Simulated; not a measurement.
# Band gap of CsH (rocksalt (001) film, 3 layers) from density functionals to GW, part 2 of 2

Aim: the gap of CsH (rocksalt (001) film, 3 layers) at several levels of theory on one structure, with the time that each takes.

Density functionals, hybrids and G0W0, plane waves, PAW. Known limits of the many-body steps: finite bands, screening cutoff and k mesh; no spin-orbit coupling in G0W0; screening cutoff under 40 eV in some runs.

So far. Step 3 (LDA+SOC on the 4×4×1 mesh): Over mesh and listed points the gap is 2.131 eV, direct, at k = (0.500, 0.000, 0.000). LDA+SOC against LDA: 2.131 − 2.133 = −0.002 eV, with the same mesh, set of files (read in its fully relativistic form for the spin-orbit run) and cutoff, and both edges at the same k points.

## Step 5: G0W0@LDA, 4×4×1 mesh, 491 empty bands, screening to 45 eV

G0W0 replaces the xc potential by a self-energy built once from the orbitals of the start. Levels are corrected in the window of bands that the input names, at points of the mesh.

This step: G0W0 on LDA, plane waves, PAW.

Contents of input.yaml:

```yaml
crystal:
  lattice:
    - [4.5085128368, 0.0, 0.0]
    - [0.0, 4.5085128368, 0.0]
    - [0.0, 0.0, 35.3]
  atoms:
    - { symbol: Cs, position: [0.0, 0.0, 0.4145162091] }
    - { symbol: H, position: [0.5, 0.5, 0.4155705441] }
    - { symbol: Cs, position: [0.5, 0.5, 0.5] }
    - { symbol: H, position: [0.0, 0.0, 0.5] }
    - { symbol: Cs, position: [0.0, 0.0, 0.5854837909] }
    - { symbol: H, position: [0.5, 0.5, 0.5844294559] }
  periodic: [true, true, false]
kpoints:
  mp_grid: { grid: [4, 4, 1] }
hamiltonian:
  xc: lda
scf:
  occupations: { method: fixed }
  convergence: { dr2_threshold: 1.0e-10 }
gw:
  n_empty_bands: 491
  ecut_chi: 45.0
  qp_bands: [v2, c2]
  qp_kpoints: band_edges
  screening: { model: contour_deformation }
```

On the command line:

```console
$ dft run input.yaml --threads 4 --pin off --max-ram 17510MiB --backend cpu --events-out ev --progress --plain --runs-dir out
```

Numbers of over 12 decimals in the logs are rounded to 6 here.

Log:

```text
[...]
Crystal: 6 atoms, lattice volume = 717.532 Å³
Basis set: ecut = 420 eV, 14101 PW (Γ)
Bands: 21, of which v1, the nominal top of the filled ones, is band 15 counted from 1 (14 counted from 0)
Symmetry: 16 space group operations
[...]
k-points: 6 of 16
[...]
4    17     -0.3953    -3.5765    -2.8718    -7.6597  0.8180     0.8681     0.8160  root
     5    14     -4.4184   -12.8369     2.3442    -9.2758  0.7127    -5.7360    -5.6353  root ?
     5    15     -4.0530   -13.0736     2.1933    -9.6493  0.7271    -5.3678    -5.2840  root
     5    16     -0.2500    -3.5994    -3.1573    -8.0529  0.8095     1.1107     1.0462  root
     5    17     -0.2500    -3.5994    -3.1573    -8.0529  0.8095     1.1107     1.0462  root
[key lines of the parts left out:]
SCF converged after 10 iterations
Free energy (F): -16562.308100 eV
Fermi energy:    -3.306548 eV
```

Elapsed: 2.6 min, on 4 threads of Arm Neoverse V2, shared host; peak memory 4.8 GiB.

This step gave:

```
bands summed                                    : 506
plane waves in the screening matrix             : 531
G0W0 gap over the corrected points              : 4.380 eV
k of the valence top                            : 0, -0.5, 0
k of the conduction bottom                      : 0, 0, 0
starting gap on the mesh                        : 2.133 eV
Z at the valence top                            : 0.7480
Z at the conduction bottom                      : 0.8800
least direct G0W0 gap over the corrected points : 4.522 eV
```

Over all 6 irreducible mesh points the G0W0 gap is 4.380 eV, from k = (0.000, -0.500, 0.000) to k = Γ. The LDA gap of this run on the mesh is 2.133 eV. Other states bound it: the two that bound the G0W0 gap lie 2.575 eV apart in LDA, so state for state the correction is 4.380 − 2.575 = +1.805 eV, while gap against gap it is 4.380 − 2.133 = +2.247 eV. The program marks 1 of the 24 corrected levels as in doubt (energies apart), neither edge state among them.

## Step 6: Gap and time by level

Each gap is the least one over the points named; times are wall times on shared hosts, not benchmarks. A G0W0 time includes the run's own self-consistent start. Runs with listed points see these and the mesh alone, so an edge that moves elsewhere is missed. Rows marked * are further runs, not shown as steps, whose inputs differ from the G0W0 step on the same start in the columns given; solver thresholds can differ too. Symmetry makes (0.500, 0.000, 0.000) and (0.000, -0.500, 0.000) one point.

```
    level   mesh       files, cutoff  bands summed, screening                         points  gap (eV)             valence top      conduction bottom  least direct gap (eV)     time
      LDA  4×4×1  soft_2 PAW, 420 eV                        -                  mesh and path     2.133   (0.500, 0.000, 0.000)  (0.500, 0.000, 0.000)                  2.133    7.2 s
  LDA+SOC  4×4×1  soft_2 PAW, 420 eV                        -         mesh and listed points     2.131   (0.500, 0.000, 0.000)  (0.500, 0.000, 0.000)                  2.131     27 s
    HSE06  4×4×1  soft_2 PAW, 420 eV                        -         mesh and listed points     3.202   (0.500, 0.000, 0.000)                      Γ                  3.387  2.2 min
G0W0@LDA*  4×4×1  soft_2 PAW, 420 eV               218, 25 eV  all 6 irreducible mesh points     4.242  (0.000, -0.500, 0.000)                      Γ                  4.460     44 s
 G0W0@LDA  4×4×1  soft_2 PAW, 420 eV               506, 45 eV  all 6 irreducible mesh points     4.380  (0.000, -0.500, 0.000)                      Γ                  4.522  2.6 min
```

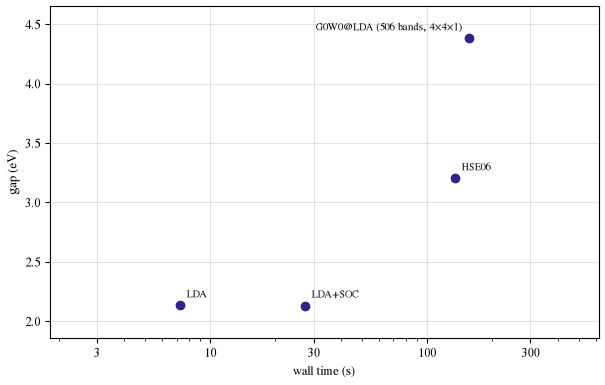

Gap against wall time for the runs shown as steps.

## Step 7: Summary of results

```yaml
lda_over_mesh_and_path: 2.133 eV
lda_soc_over_mesh_and_listed_points: 2.131 eV
hse06_over_mesh_and_listed_points: 3.202 eV
g0w0_lda_506_bands_4x4x1_over_all_6_irreducible_mesh_points: 4.380 eV
known_limits: finite bands, screening cutoff and k mesh; no spin-orbit coupling in G0W0; screening cutoff under 40 eV in some runs
```

What this shows: The rows run from 2.131 eV (LDA+SOC) to 4.380 eV (G0W0@LDA (506 bands, 4×4×1)). They differ in bands and screening cutoff of G0W0 and the points over which the gap was sought as well as in level, so only pairs that share these are like for like. LDA+SOC against LDA: 2.131 − 2.133 = −0.002 eV, with the same mesh, set of files (read in its fully relativistic form for the spin-orbit run) and cutoff, and both edges at the same k points. The spin-orbit run sees mesh and listed points alone, so its gap is an upper bound: the coupling can move an edge off these points, and the change over the zone, its sign included where it is small, is not known. G0W0@LDA (506 bands, 4×4×1) moves the gap of its own start on the mesh by 4.380 − 2.133 = +2.247 eV, with other states at the edges (they lie 2.575 eV apart at the start). Both edges that LDA shows over mesh and path lie at k points where levels were corrected. G0W0 has the conduction bottom at another k point than that. Levels at other points were not corrected, so a lower G0W0 gap elsewhere in the zone is not ruled out. What spin-orbit coupling does to the G0W0 levels was not computed, so no sum with the G0W0 gap is formed. For G0W0@LDA: from 218 bands and 25 eV to 506 bands and 45 eV the gap moves by 4.380 − 4.242 = +0.138 eV; bands and screening cutoff rise together, so their parts are not told apart. Two runs can't test a law of convergence, so the limit is not known. For G0W0@LDA (506 bands, 4×4×1): the program marks 1 of the 24 corrected levels as in doubt (energies apart), neither edge state among them. The G0W0 runs are scalar-relativistic. No pair of G0W0 runs that differ in the mesh alone is shown (4×4×1 is a supercell whose nearest images lie 18 Å apart), so the error from the mesh is not known here. G0W0 is shown with one set of atomic data (soft_2 PAW), so the error from the files is not known here. A screening cutoff under 40 eV is crude: G0W0@LDA with 218 bands at 25 eV.

[Paths, hosts, dates, memory and timing lines, banners, echoed tables and standing remarks are left out of the program output.]

[Logs are printed without paths, hosts, clocks, repeated set-up lines and the standing remarks that a program may print on its own settings, such as how far it seeks lower states.]

[Runs of the session that timed out or met a known fault of the program may be left out.]

[Cells called generated may have been cut or substituted from an entry of the Crystallography Open Database or the Materials Project.]

[Hosts, paths, dates, database ids (printed as entryN), source tags and the programs' standing remarks are cut or masked in the printed files.]
